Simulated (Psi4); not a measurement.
## Geometry relaxation of ZrO (part 1 of 3)

- system: ZrO, SMILES [O][Zr]
- method: PBEh-3c/def2-mSVP, RKS, core potentials def2 (Psi4 1.11)

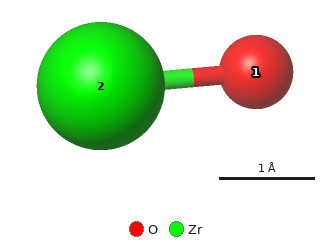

The input geometry (ball-and-stick view, seen at a tilt; atoms are numbered from 1 in the order of the input). Sticks mark near contacts. Bond lengths as drawn: O–Zr 1.71 Å.

**The input (input.inp)**
```
memory 1600 mb

molecule {
  O
  Zr 1 r2

  r2 = 1.7116
  units angstrom
}

set geom_maxiter 60

E = opt('pbeh-3c')
print_variables()
```

Hardware: 1 thread of Intel Xeon @ 2.50GHz (Skylake/Cascade Lake), 16 GiB of memory available, shared host.

Run as:
```bash
psi4 input.inp input.out -n 1
```

**The program's output**
```
Psi4 1.11 release

gradient() will perform analytic gradient computation.

   => Loading Basis Set <=

    Name: DEF2-MSVP
    Role: ORBITAL
    Keyword: BASIS

    !!!  WARNING: ECP capability is in beta. Please check occupations closely.  !!!

   => PBEH3C: Empirical Dispersion <=

        s6 =       1.000000
        s8 =       0.000000
        a1 =       0.486000
        a2 =       4.500000

         ---------------------------------------------------------
                                   SCF
                              RKS Reference
                        1 Threads,   1525 MiB Core
         ---------------------------------------------------------

  ==> Geometry <==

    Molecular point group: c2v
    Full point group: C_inf_v

    Geometry (in Angstrom), charge = 0, multiplicity = 1:

       Center              X                  Y                   Z               Mass
    ------------   -----------------  -----------------  -----------------  -----------------
         O            0.000000000000     0.000000000000    -1.453082567658    15.994914619570
         ZR           0.000000000000     0.000000000000     0.258517432342    89.904697700000

  Running in c2v symmetry.

  Rotational constants: A = ************  B =      0.42376  C =      0.42376 [cm^-1]
  Rotational constants: A = ************  B =  12704.06487  C =  12704.06487 [MHz]
  Nuclear repulsion =   29.680423127085774

  Charge       = 0
  Multiplicity = 1
  Electrons    = 20
  Nalpha       = 10
  Nbeta        = 10

  ==> Algorithm <==

  SCF Algorithm Type is DF.
  DIIS enabled.
  MOM disabled.
  Fractional occupation disabled.
  Guess Type is SAD.
  Energy threshold   = 1.00e-08
  Density threshold  = 1.00e-08
  Integral threshold = 1.00e-12

  ==> Primary Basis <==

  Basis Set: DEF2-MSVP
    Blend: DEF2-MSVP
    Number of shells: 18
    Number of basis functions: 46
    Number of Cartesian functions: 52
    Spherical Harmonics?: true
    Max angular momentum: 3

  Core potential: DEF2-MSVP
    Number of shells: 4
    Number of ECP primitives: 14
    Number of ECP core electrons: 28
    Max angular momentum: 3

  ==> DFT Potential <==

   => LibXC <=

    Version 7.1.2

   => Composite Functional: PBEH3C <=

    PBE Hybrid based 3C composite method with a small basis set, gCP and D3(BJ)

    Deriv               =              1
    GGA                 =           TRUE
    Meta                =          FALSE

    Exchange Hybrid     =           TRUE
    MP2 Hybrid          =          FALSE

   => Exchange Functionals <=

    0.5800     XC_GGA_X_PBE

   => Exact (HF) Exchange <=

    0.4200               HF

   => Correlation Functionals <=

    1.0000     XC_GGA_C_PBE

   => LibXC Density Thresholds  <==

    XC_GGA_C_PBE:  1.00E-12
    XC_GGA_X_PBE:  1.00E-15

   => Molecular Quadrature <=

    Radial Scheme          =       TREUTLER
    Pruning Scheme         =           NONE
    Nuclear Scheme         =       TREUTLER

    Blocking Scheme        =         OCTREE
    BS radius alpha        =              1
    Pruning alpha          =              1
    Radial Points          =             75
    Spherical Points       =            302
    Total Points           =          43729
    Total Blocks           =            414
    Max Points             =            256
    Max Functions          =             46
    Weights Tolerance      =       1.00E-15

   => Loading Basis Set <=

    Name: (DEF2-MSVP AUX)
    Role: JKFIT
    Keyword: DF_BASIS_SCF

  ==> Integral Setup <==

  DFHelper Memory: AOs need 0.007 GiB; user supplied 1.064 GiB.
  SCF_SUBTYPE=INCORE selected. In-core MEM_DF algorithm will be used.
  Using in-core AOs.

  ==> MemDFJK: Density-Fitted J/K Matrices <==

    J tasked:                   Yes
    K tasked:                   Yes
    wK tasked:                   No
    Memory [MiB]:              1089
    Algorithm:                 Core
    Schwarz Cutoff:           1E-12
    Mask sparsity (%):       0.0000
    Fitting Condition:        1E-10

   => Auxiliary Basis Set <=

  Basis Set: (DEF2-MSVP AUX)
    Blend: DEF2-UNIVERSAL-JKFIT
    Number of shells: 74
    Number of basis functions: 332
    Number of Cartesian functions: 477
    Spherical Harmonics?: true
    Max angular momentum: 6

  Cached 100.0% of DFT collocation blocks in 0.053 [GiB].

  Minimum eigenvalue in the overlap matrix is 2.1177997464E-02.
  Reciprocal condition number of the overlap matrix is 6.0792479066E-03.
    Using symmetric orthogonalization.

  ==> Pre-Iterations <==

  SCF Guess: Superposition of Atomic Densities via on-the-fly atomic UHF (no occupation information).

   -------------------------
    Irrep   Nso     Nmo
   -------------------------
     A1        22      22
     A2         4       4
     B1        10      10
     B2        10      10
   -------------------------
    Total      46      46
   -------------------------

  ==> Iterations <==

                           Total Energy        Delta E     RMS |[F,P]|

   @DF-RKS iter SAD:  -121.21849643548919   -1.21218e+02   0.00000e+00
   @DF-RKS iter   1:  -121.50149710829848   -2.83001e-01   3.95241e-02 ADIIS/DIIS
   @DF-RKS iter   2:  -114.91294887630258    6.58855e+00   1.05851e-01 ADIIS
   @DF-RKS iter   3:  -121.49395994168316   -6.58101e+00   4.27342e-02 ADIIS/DIIS
   @DF-RKS iter   4:  -121.98460779189243   -4.90648e-01   3.94941e-03 ADIIS/DIIS
   @DF-RKS iter   5:  -121.98607817775789   -1.47039e-03   3.87034e-03 ADIIS/DIIS
   @DF-RKS iter   6:  -121.99085813848687   -4.77996e-03   2.48370e-04 ADIIS/DIIS
   @DF-RKS iter   7:  -121.99088536928070   -2.72308e-05   7.84502e-05 DIIS
   @DF-RKS iter   8:  -121.99089100503798   -5.63576e-06   2.23630e-05 DIIS
   @DF-RKS iter   9:  -121.99089701677241   -6.01173e-06   2.91779e-05 DIIS
   @DF-RKS iter  10:  -121.99088560103132    1.14157e-05   4.10864e-06 DIIS
   @DF-RKS iter  11:  -121.99088547701058    1.24021e-07   1.85158e-06 DIIS
   @DF-RKS iter  12:  -121.99088547917599   -2.16541e-09   3.16471e-07 DIIS
   @DF-RKS iter  13:  -121.99088547928862   -1.12635e-10   7.01593e-08 DIIS
   @DF-RKS iter  14:  -121.99088547930839   -1.97673e-11   2.61218e-08 DIIS
   @DF-RKS iter  15:  -121.99088547931258   -4.19220e-12   8.15673e-09 DIIS
  Energy and wave function converged.

  ==> Post-Iterations <==

   Electrons on quadrature grid:
      Ntotal   =   20.0000076095 ; deviation = 7.610e-06

    Orbital Energies [Eh]
    ---------------------

    Doubly Occupied:

       1A1   -19.410958     2A1    -2.146650     3A1    -1.308762
       1B2    -1.237664     1B1    -1.237664     4A1    -0.869519
       2B2    -0.317610     2B1    -0.317610     5A1    -0.313352
       6A1    -0.119030

    Virtual:

       7A1    -0.072048     3B2    -0.004372     3B1    -0.004372
       8A1     0.021393     1A2     0.032022     4B2     0.100958
       4B1     0.100958     9A1     0.105335    10A1     0.147338
      11A1     0.260561     5B2     0.271301     5B1     0.271301
       2A2     0.290445    12A1     0.327806     6B2     0.337368
       6B1     0.337368    13A1     0.499109    14A1     0.955181
      15A1     0.959056     3A2     0.973541     7B2     0.983912
       7B1     0.983912     8B2     1.051985     8B1     1.051985
       9B2     1.222376     9B1     1.222376    16A1     1.349462
      17A1     1.493948    18A1     1.960704    19A1     1.995910
       4A2     1.996023    10B2     2.277357    10B1     2.277357
      20A1     2.568072    21A1    25.563079    22A1    33.466265

    Final Occupation by Irrep:
             A1    A2    B1    B2
    DOCC [     6,    0,    2,    2 ]
    NA   [     6,    0,    2,    2 ]
    NB   [     6,    0,    2,    2 ]

  @DF-RKS Final Energy:  -121.99088547931258

   => Energetics <=

    Nuclear Repulsion Energy =             29.6804231270857741
    One-Electron Energy =                -242.6722187639855406
    Two-Electron Energy =                  99.6814672892329980
    DFT Exchange-Correlation Energy =      -8.6813672801578949
    Empirical Dispersion Energy =           0.0008101485120965
    VV10 Nonlocal Energy =                  0.0000000000000000
    Total Energy =                       -121.9908854793125812

Computation Completed

Properties will be evaluated at   0.000000,   0.000000,   0.000000 [a0]

Properties computed using the SCF density matrix

 Multipole Moments:

 ------------------------------------------------------------------------------------
     Multipole            Electronic (a.u.)      Nuclear  (a.u.)        Total (a.u.)
 ------------------------------------------------------------------------------------

 L = 1.  Multiply by 2.5417464519 to convert [e a0] to [Debye]
 Dipole X            :          0.0000000            0.0000000            0.0000000
 Dipole Y            :          0.0000000            0.0000000            0.0000000
 Dipole Z            :         18.7254089          -16.1050990            2.6203100
 Magnitude           :                                                    2.6203100

 ------------------------------------------------------------------------------------

	total time  =          4 seconds =       0.07 minutes

         ------------------------------------------------------------
                                   SCF GRAD
         ------------------------------------------------------------

  ==> Geometry <==

    Molecular point group: c2v
    Full point group: C_inf_v

    Geometry (in Angstrom), charge = 0, multiplicity = 1:

       Center              X                  Y                   Z               Mass
    ------------   -----------------  -----------------  -----------------  -----------------
         O            0.000000000000     0.000000000000    -1.453082567658    15.994914619570
         ZR           0.000000000000     0.000000000000     0.258517432342    89.904697700000

  Nuclear repulsion =   29.680423127085774

  ==> Basis Set <==

  Basis Set: DEF2-MSVP
    Blend: DEF2-MSVP
    Number of shells: 18
    Number of basis functions: 46
    Number of Cartesian functions: 52
    Spherical Harmonics?: true
    Max angular momentum: 3

  Core potential: DEF2-MSVP
    Number of shells: 4
    Number of ECP primitives: 14
    Number of ECP core electrons: 28
    Max angular momentum: 3

  ==> DFJKGrad: Density-Fitted SCF Gradients <==

    Gradient:                    1
    J tasked:                  Yes
    K tasked:                  Yes
    wK tasked:                  No
    Integrals threads:           1
    Memory [MiB]:             1144
    Schwarz Cutoff:          1E-12
    Fitting Condition:       1E-10

   => Auxiliary Basis Set <=

  Basis Set: (DEF2-MSVP AUX)
    Blend: DEF2-UNIVERSAL-JKFIT
    Number of shells: 74
    Number of basis functions: 332
    Number of Cartesian functions: 477
    Spherical Harmonics?: true
    Max angular momentum: 6

   => Molecular Quadrature <=

    Radial Scheme          =       TREUTLER
    Pruning Scheme         =           NONE
    Nuclear Scheme         =       TREUTLER

    Blocking Scheme        =         OCTREE
    BS radius alpha        =              1
    Pruning alpha          =              1
    Radial Points          =             75
    Spherical Points       =            302
    Total Points           =          43729
    Total Blocks           =            414
    Max Points             =            256
    Max Functions          =             46
    Weights Tolerance      =       1.00E-15

  -Total Gradient:
     Atom            X                  Y                   Z
    ------   -----------------  -----------------  -----------------
       1        0.000000000000    -0.000000000000     0.016048621272
       2        0.000000000000     0.000000000000    -0.016014024108

	total time  =          0 seconds =       0.00 minutes

    			-----------------------------------------

    			 OPTKING 3.0: for geometry optimizations

    			        with contributions from

    			-----------------------------------------

	                            ===> Fragment 1 <==

	 Z (Atomic Numbers)          Masses                          Geom
	       8.000000            15.994915          0.00000000  0.00000000 -2.74592809
	      40.000000            89.904698          0.00000000  0.00000000  0.48852715

	 - Coordinate -           - BOHR/RAD -       - ANG/DEG -
	 R(1,2)           =         3.234455           1.711600

	        --- Internal Coordinate Step in ANG or DEG, aJ/ANG or AJ/DEG ---
	-------------------------------------------------------------------------------
	           Coordinate      Previous         Force          Change          New
	           ----------      --------        ------          ------        ------
	               R(1,2)       1.71160        0.13208        0.02452       1.73612
	-------------------------------------------------------------------------------

	                                 ==> Convergence Check <==

	Measures of convergence in internal coordinates in au.

	Criteria marked as inactive (o), active & met (*), and active & unmet ( ).

	----------------------------------------------------------------------------------------------~
	   Step    Total Energy     Delta E     Max Force     RMS Force      Max Disp      RMS Disp   ~
	----------------------------------------------------------------------------------------------~
	  Convergence Criteria     1.00e-06 *    3.00e-04 *             o    1.20e-03 *             o~
	----------------------------------------------------------------------------------------------~
	     1    -121.99088548   -1.22e+02      1.60e-02      1.60e-02 o    4.63e-02      4.63e-02 o  ~
	----------------------------------------------------------------------------------------------

Next Geometry in Ang
	Fragment 1 (Ang)

	    O   0.0000000000   0.0000000000  -1.4653404644
	   Zr   0.0000000000   0.0000000000   0.2707753290

    Structure for next step:
    Molecular point group: c2v
    Full point group: C_inf_v

    Geometry (in Angstrom), charge = 0, multiplicity = 1:

    O
    ZR            1          r2

    r2        =    1.7361157934

gradient() will perform analytic gradient computation.

  ==> Geometry <==

    Molecular point group: c2v
    Full point group: C_inf_v

    Geometry (in Angstrom), charge = 0, multiplicity = 1:

       Center              X                  Y                   Z               Mass
    ------------   -----------------  -----------------  -----------------  -----------------
         O            0.000000000000     0.000000000000    -1.473895533318    15.994914619570
         ZR           0.000000000000     0.000000000000     0.262220260083    89.904697700000

  Running in c2v symmetry.

  Rotational constants: A = ************  B =      0.41188  C =      0.41188 [cm^-1]
  Rotational constants: A = ************  B =  12347.80842  C =  12347.80842 [MHz]
  Nuclear repulsion =   29.261304123497268

  Charge       = 0
  Multiplicity = 1
  Electrons    = 20
  Nalpha       = 10
  Nbeta        = 10

  ==> Algorithm <==

  SCF Algorithm Type is DF.
  DIIS enabled.
  MOM disabled.
  Fractional occupation disabled.
  Guess Type is READ.
  Energy threshold   = 1.00e-08
  Density threshold  = 1.00e-08
  Integral threshold = 1.00e-12

   => Molecular Quadrature <=

    Radial Scheme          =       TREUTLER
    Pruning Scheme         =           NONE
    Nuclear Scheme         =       TREUTLER

    Blocking Scheme        =         OCTREE
    BS radius alpha        =              1
    Pruning alpha          =              1
    Radial Points          =             75
    Spherical Points       =            302
    Total Points           =          43725
    Total Blocks           =            411
    Max Points             =            256
    Max Functions          =             46
    Weights Tolerance      =       1.00E-15

   => Loading Basis Set <=

    Name: DEF2-MSVP
    Role: ORBITAL
    Keyword: BASIS

    !!!  WARNING: ECP capability is in beta. Please check occupations closely.  !!!

  Reading orbitals from file scr/input.default.3738.180.npy, no projection.

   => Auxiliary Basis Set <=

  Basis Set: (DEF2-MSVP AUX)
    Blend: DEF2-UNIVERSAL-JKFIT
    Number of shells: 74
    Number of basis functions: 332
    Number of Cartesian functions: 477
    Spherical Harmonics?: true
    Max angular momentum: 6

  Cached 100.0% of DFT collocation blocks in 0.053 [GiB].

  Minimum eigenvalue in the overlap matrix is 2.1536588468E-02.
  Reciprocal condition number of the overlap matrix is 6.2131878409E-03.
    Using symmetric orthogonalization.

  ==> Pre-Iterations <==

  SCF Guess: Orbitals guess was supplied from a previous computation.

   -------------------------------------------------------
    Irrep   Nso     Nmo     Nalpha   Nbeta   Ndocc  Nsocc
   -------------------------------------------------------
     A1        22      22       6       6       6       0
     A2         4       4       0       0       0       0
     B1        10      10       2       2       2       0
     B2        10      10       2       2       2       0
   -------------------------------------------------------
    Total      46      46      10      10      10       0
   -------------------------------------------------------

  ==> Iterations <==

                           Total Energy        Delta E     RMS |[F,P]|
```

The Psi4 run behind this (2 atoms in its input) needed 12 s (wall time) on one thread of Intel Xeon Platinum 8259CL (Skylake/Cascade Lake). The machine was shared with other jobs.
